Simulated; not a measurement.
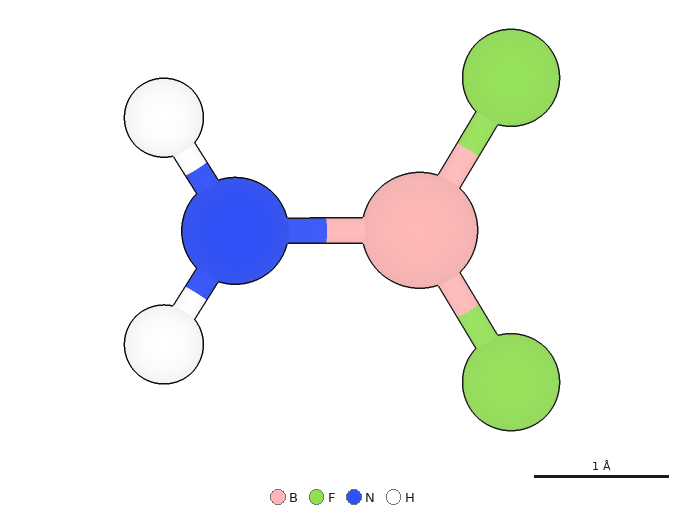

Ball-and-stick drawing of a structure.

What does the picture show?

Formula BF2H2N. All atoms lie on one plane. Coordination: 1 B trigonal planar; 1 N trigonal planar.

More results for the same structure follow; atom numbers are the same in all pictures, views and colours differ. The computed structure is the end point of a PBE0-D4/def2-TZVP optimisation.

Vibrations

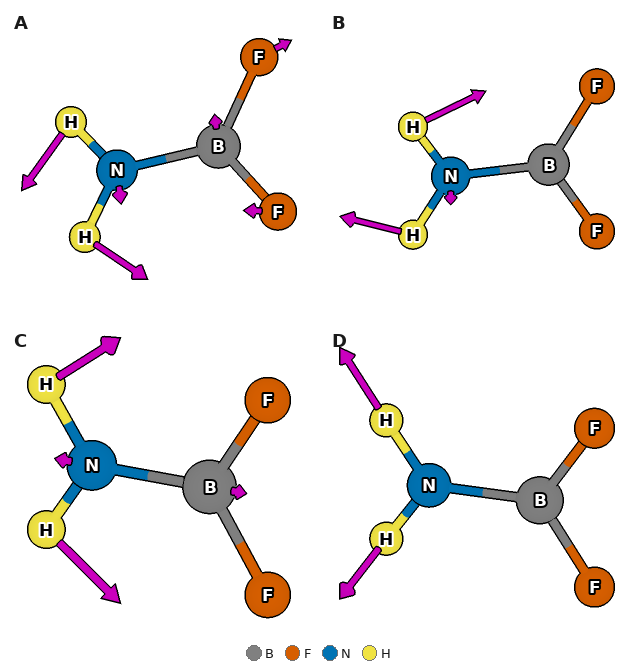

4 normal modes of one molecule or complex, as arrows. Harmonic vibrations computed with RKS PBE0-D4/def2-TZVP at a stationary point of the same level.

Question: Match the panels to the wavenumbers 380 cm⁻¹, 909 cm⁻¹, 1637 cm⁻¹, 3652 cm⁻¹.

Answer: A: 380 cm⁻¹, F–B–N bending
B: 909 cm⁻¹, B–N–H bending
C: 1637 cm⁻¹
D: 3652 cm⁻¹, in-phase stretching of 2 N–H bonds

Electronic properties

Method: RKS PBE0-D4/def2-TZVPP.

Predict the main results.

- HOMO energy (Kohn–Sham orbital): −8.66 eV
- LUMO energy (Kohn–Sham orbital): 0.65 eV
- HOMO–LUMO gap: 9.30 eV

Charges

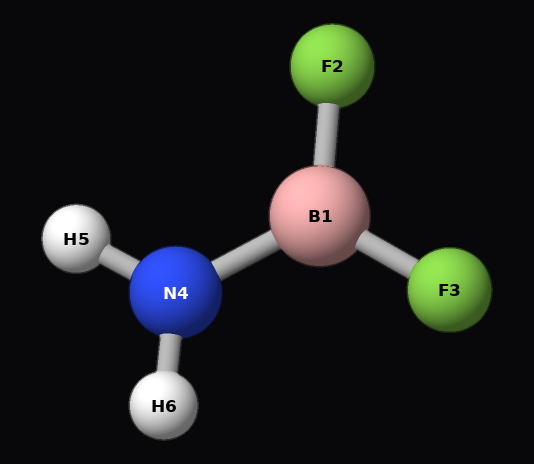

The questions are on Mulliken charges. Level of theory: RKS PBE0-D4/def2-TZVP.

Question: Which atom carries the highest charge (most positive or least negative)?

Answer: B1 (0.53 e).

Question: And the lowest?

Answer: N4 (−0.50 e).

Give the Mulliken charges atom by atom.

```
atom  value (e)
  B1       0.53
  F2      −0.27
  F3      −0.27
  N4      −0.50
  H5       0.25
  H6       0.25
```

Mulliken values depend strongly on the basis set and can even reverse the polarity of a bond.

Wall times with 6 atoms in the input: PBE0-D4/def2-TZVPP, 3.5 s; PBE0-D4/def2-TZVP relaxation, 22 s; PBE0-D4/def2-TZVP vibrational analysis, 68 s. They ran on 4 threads of AMD EPYC. Launch command: `dft run in.yaml --threads 4 --pin off --events-out ev --progress --plain --max-ram 9574MiB`. The times give a sense of scale, and aren't a controlled comparison. The hosts were shared with other jobs. The program was a development build.
